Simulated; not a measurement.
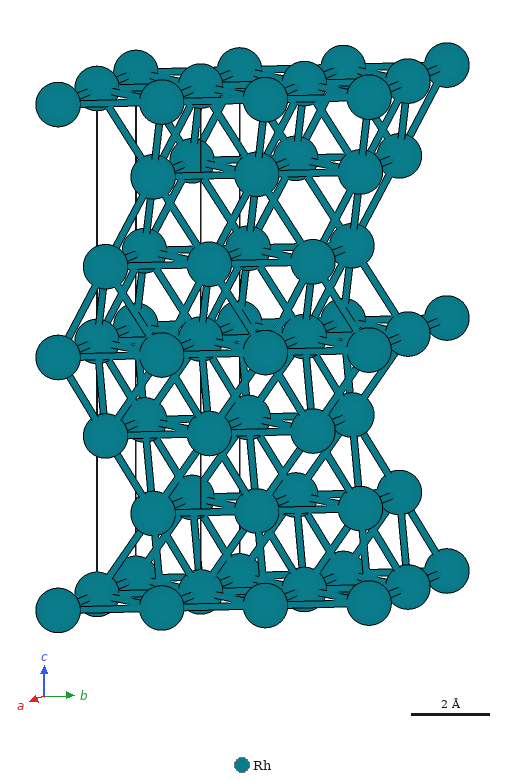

**Figure 1.** The structure as given in the input (ball-and-stick view of the cell of the calculation, repeated 2 × 3 × 1, seen slightly off an axis). Near neighbours in the crystal (not all of them lie inside the picture): Rh has 12 Rh at 2.70 to 2.72 Å.

Single-point calculation of Rh

Rh (6 atoms in the cell), computed with DFT, PBE, plane waves, PAW, no spin polarisation.

The structure was built on a prototype by a generator; it need not be a known phase.

### The input
```yaml
crystal:
  lattice:
    - [2.7093318699, 0.0, 0.0]
    - [-1.3546659349, 2.3463502266, 0.0]
    - [0.0, 0.0, 13.2711922149]
  atoms:
    - { symbol: Rh, position: [0.0, 0.0, 0.0] }
    - { symbol: Rh, position: [0.3333333333, 0.6666666667, 0.1672708938] }
    - { symbol: Rh, position: [0.6666666667, 0.3333333333, 0.3327291062] }
    - { symbol: Rh, position: [0.0, 0.0, 0.5] }
    - { symbol: Rh, position: [0.6666666667, 0.3333333333, 0.6672708938] }
    - { symbol: Rh, position: [0.3333333333, 0.6666666667, 0.8327291062] }
basis:
  ecutwfc: 420
kpoints:
  mp_grid: { grid: [30, 30, 8] }
hamiltonian:
  xc: pbe
scf:
  occupations: { method: gaussian, width: 0.1 }
  lower_state_search: light
output:
  forces: true
  eigenvalues: true
  stress: true
```

Hardware: 1 thread of Arm Neoverse V1, 24 GiB of memory available, shared host.

Launch command:
```bash
dft run input.yaml --threads 1 --pin off --max-ram 2560MiB --backend cpu --events-out ev --progress --plain --runs-dir out
```

### What the program printed
```
Engine: dft, aarch64-unknown-linux-gnu
Pseudopotentials: kind: paw
Pseudopotential: Rh, paw, valence charge 17, recommended cutoff 420 eV (normal), Rh.paw
Functional definition: PBE
  parameter kappa = 0.804
  parameter beta = 0.06672455060314922
  exchange = pbe_x(kappa = kappa, mu = beta*pi^2/3)
  correlation = pbe_c(beta = beta)
Crystal: 6 atoms, lattice volume = 84.366 Å³
Basis set: ecut = 420 eV, 1671 PW (Γ), exchange–correlation on 40×40×180 points (8 copies of the dense FFT grid, shifted against one another)
Bands: 62, of which v1, the nominal top of the filled ones, is band 51 counted from 1 (50 counted from 0)
Symmetry: 24 space group operations
Space group: P63/mmc (ITA 194), of the structure as read, at distance tolerance 4.4e-5 Å
k-points: 455 of 7200
Non-local potential: Rh, projectors of the file, l = 0: 3, l = 1: 2, l = 2: 2, l = 3: 1
PAW form: soft (Blöchl's): semilocal exchange-correlation on the pseudo side does not see the compensation charge
PAW one-centre angular grid: Rh, 590 points (default); XC on 64 Gauss nodes
Initial density: superposition of atomic densities (neutral atoms: chi_scale 0, normalization atom), corrected by the library's trained network
Initial wavefunctions: pseudopotential atomic-orbital guess
Functional: x = pbe(κ = 0.804, μ = 0.2195149727645171), c = pbe(β = 0.06672455060314922)
SCF iter   1: F=—  HF=-38417.277839 eV  |F-HF|=—  |Δ(HF+E_count)|=         —  Δρ=5.76e-3  dr2=3.85e-2  ethr=1.77e-3  ⟨swp⟩=5.9  Hψ=92597  notcnv=0  defer=286
preconditioner: auto → Kerker (q_TF=auto, 2.816 Å⁻¹)  [metal: Δε(μ)=0.000 eV  Ē_g=6.668 eV  σ=0.100 eV  W_gap=0.00  n_scr=28 (ndim 8)  ℏωp=29.7 eV  f_vac=0.000  D(μ)=8.54/eV (n_scr^D=108)]
SCF iter   2: F=—  HF=-38417.280329 eV  |F-HF|=—  |Δ(HF+E_count)|=   2.49e-3  Δρ=2.88e-3  dr2=1.04e-2  ethr=3.78e-5  ⟨swp⟩=1.6  Hψ=36400  notcnv=0  defer=300
SCF iter   3: F=—  HF=-38417.280754 eV  |F-HF|=—  |Δ(HF+E_count)|=   4.25e-4  Δρ=4.12e-4  dr2=3.92e-4  ethr=1.02e-5  ⟨swp⟩=1.0  Hψ=27136  notcnv=0  defer=300
SCF iter   4: F=—  HF=-38417.280750 eV  |F-HF|=—  |Δ(HF+E_count)|=   4.83e-6  Δρ=1.03e-4  dr2=4.07e-5  ethr=3.84e-7  ⟨swp⟩=1.3  Hψ=29104  notcnv=0  defer=300
SCF iter   5: F=—  HF=-38417.280656 eV  |F-HF|=—  |Δ(HF+E_count)|=   9.38e-5  Δρ=4.89e-5  dr2=4.55e-6  ethr=3.99e-8  ⟨swp⟩=1.2  Hψ=27444  notcnv=0  defer=300
SCF iter   6: F=-38417.280656 eV  HF=-38417.280656 eV  |F-HF|=5.82e-11  |Δ(HF+E_count)|=   1.74e-8  Δρ=1.25e-5  dr2=4.57e-8  ethr=9.80e-11  ⟨swp⟩=7.2  Hψ=117820  notcnv=0
SCF 1 converged in 6 iterations: F = -38417.280656 eV  dr2 = 4.57e-8
  greatest PAW one-centre occupation: 1.000 electrons in one spin orbital (limit 2), on the Rh atom at site 2 (counted from 0), in its partial waves of l = 0
SCF converged after 6 iterations
Free energy (F): -38417.280656 eV
Harris-Foulkes:  -38417.280656 eV  (|F-HF|=5.82e-11)
Internal energy: -38417.237711 eV  (E = F + TS)
E sigma→0 (E₀):  -38417.259183 eV
Entropy (-TS):   -0.042945 eV (-7.157 meV/atom)
Fermi energy:    21.770729 eV
--- Per-component energies (eV) ---
  E_band       = -567.283854
  E_kinetic    = 3436.862826
  E_local      = -9546.415828  (includes V_loc(G=0)·N_el)
  E_nonlocal   = 2127.342515
  E_hartree    = 3355.636092
  E_xc         = -1330.509717
  E_vxc        = -1670.213002  (∫ρ·V_xc dr)
  E_paw        = -21521.182711  (= ΣΔE_a)
  E_vpaw       = -1626.137917  (= ΣTr[D̂ρ^β])
  E_aug_tail   = 0.005286  (compensation charges beyond the density's cutoff)
  E_ewald      = -14938.976173
  E_smearing   = -0.042945  (= −TS)
  E_closure    = -0.000000  (closes the sum)
  Σ components = -38417.280656   (vs F -38417.280656, Δ=0.00e0)
--- Forces (eV/Å), atoms counted from 1 ---
  atom   1  Rh     0.00000000     0.00000000     0.00000000
  atom   2  Rh    -0.00000000     0.00000000     0.00069587
  atom   3  Rh     0.00000000     0.00000000    -0.00069587
  atom   4  Rh    -0.00000000    -0.00000000    -0.00000000
  atom   5  Rh     0.00000000     0.00000000     0.00069587
  atom   6  Rh    -0.00000000    -0.00000000    -0.00069587
  max |Σ_I F_I| component: 3.47e-18 eV/Å
--- Stress (GPa, compression-positive) ---
        0.061462       0.000000       0.000000
        0.000000       0.061462       0.000000
        0.000000      -0.000000      -0.075545
  P = ⅓ Tr σ = 0.0158 GPa (0.158 kbar)
--- Band table (eV; the first three rows and the last of 455) ---
  k-point 0: bands = ["-57.0551", "-57.0383", "-57.0181", "-56.9837", "-56.9652", "-56.9476", "-25.2302", "-25.0893", "-25.0363", "-24.7351", "-24.7082", "-24.6442", "-24.6442", "-24.6257", "-24.6257", "-24.6148", "-24.6148", "-24.5753", "-24.5753", "-24.5697", "-24.5697", "-24.5487", "-24.5487", "-24.5477", "13.9551", "14.9401", "14.9603", "15.8164", "15.9574", "15.9796", "18.4513", "18.4977", "18.7401", "18.7401", "18.7776", "18.8266", "18.8266", "18.8338", "18.8338", "18.9233", "18.9233", "19.0891", "19.0891", "19.2332", "19.2332", "19.8222", "19.8590", "20.5491", "20.5491", "20.5642", "20.5642", "20.9629", "20.9629", "21.4855", "21.4855", "21.7312", "21.7312", "22.2193", "22.2193", "22.5088", "30.1459", "33.8769"]
  k-point 1: bands = ["-57.0547", "-57.0396", "-57.0164", "-56.9855", "-56.9638", "-56.9480", "-25.2274", "-25.1074", "-25.0152", "-24.7642", "-24.6819", "-24.6438", "-24.6438", "-24.6276", "-24.6276", "-24.6125", "-24.6125", "-24.5787", "-24.5787", "-24.5667", "-24.5667", "-24.5507", "-24.5491", "-24.5491", "13.9724", "14.7403", "15.1664", "15.8205", "15.9476", "15.9697", "18.4494", "18.5212", "18.7356", "18.7356", "18.7702", "18.8150", "18.8150", "18.8403", "18.8403", "18.9475", "18.9475", "19.0805", "19.0805", "19.2244", "19.2244", "19.4590", "20.2579", "20.5528", "20.5528", "20.5686", "20.5686", "20.9713", "20.9713", "21.4321", "21.4321", "21.7813", "21.7813", "22.2086", "22.2086", "22.4383", "30.2356", "33.3038"]
  k-point 2: bands = ["-57.0535", "-57.0425", "-57.0122", "-56.9898", "-56.9607", "-56.9493", "-25.2192", "-25.1363", "-24.9774", "-24.8054", "-24.6490", "-24.6426", "-24.6426", "-24.6313", "-24.6313", "-24.6076", "-24.6076", "-24.5842", "-24.5842", "-24.5624", "-24.5624", "-24.5596", "-24.5503", "-24.5503", "14.0240", "14.5458", "15.3771", "15.8328", "15.9172", "15.9399", "18.4695", "18.5682", "18.7295", "18.7295", "18.7484", "18.7839", "18.7839", "18.8735", "18.8735", "18.9919", "18.9919", "19.0588", "19.0588", "19.1290", "19.1991", "19.1991", "20.5626", "20.5626", "20.5783", "20.5783", "20.6944", "20.9989", "20.9989", "21.3297", "21.3297", "21.8751", "21.8751", "22.1769", "22.1769", "22.2372", "30.4939", "32.6345"]
  k-point 454: bands = ["-56.9343", "-56.9343", "-56.9343", "-56.9343", "-56.9054", "-56.9054", "-25.0719", "-25.0719", "-25.0549", "-25.0549", "-25.0538", "-25.0538", "-24.9591", "-24.9591", "-24.9409", "-24.9409", "-24.9203", "-24.9203", "-24.7690", "-24.7690", "-24.7138", "-24.7138", "-24.7004", "-24.7004", "16.8660", "16.8660", "17.0069", "17.0069", "17.2063", "17.2063", "17.5791", "17.5791", "17.6908", "17.6908", "17.8747", "17.8747", "18.6767", "18.6767", "18.7493", "18.7493", "18.7725", "18.7725", "20.0428", "20.0428", "20.4798", "20.4798", "20.8370", "20.8370", "21.9518", "21.9518", "21.9607", "21.9607", "21.9693", "21.9693", "28.3660", "28.3660", "28.4637", "28.4637", "28.6272", "28.6272", "30.0082", "30.0082"]
```

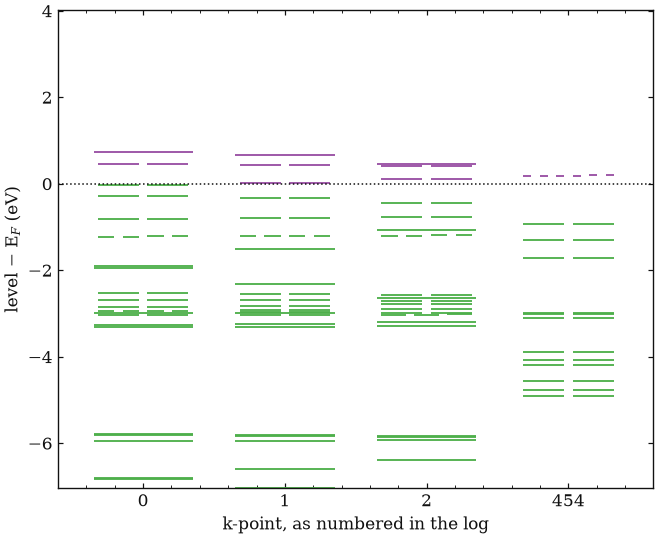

**Figure 2.** Kohn–Sham levels near the Fermi level (dotted) at the few k-points that the log prints; levels within 0.02 eV of each other stand side by side. The system is metallic on the full mesh.

### Summary

| quantity | value |
| --- | --- |
| outcome | converged |
| space group (tolerance 0.01 Å) | P6₃/mmc (194) |
| electrons treated | 102 |
| free energy | −38417.2807 eV |
| Fermi energy | 21.771 eV |
| gap on the k-point mesh | none (metallic) |
| pressure | 0.02 GPa |
| largest force (length of the vector) | 0.001 eV/Å |
| wall time | 100 s |
| peak memory | 1.5 GiB |

### Remarks

Settings chosen away from the usual ones: scf.lower_state_search set to light.
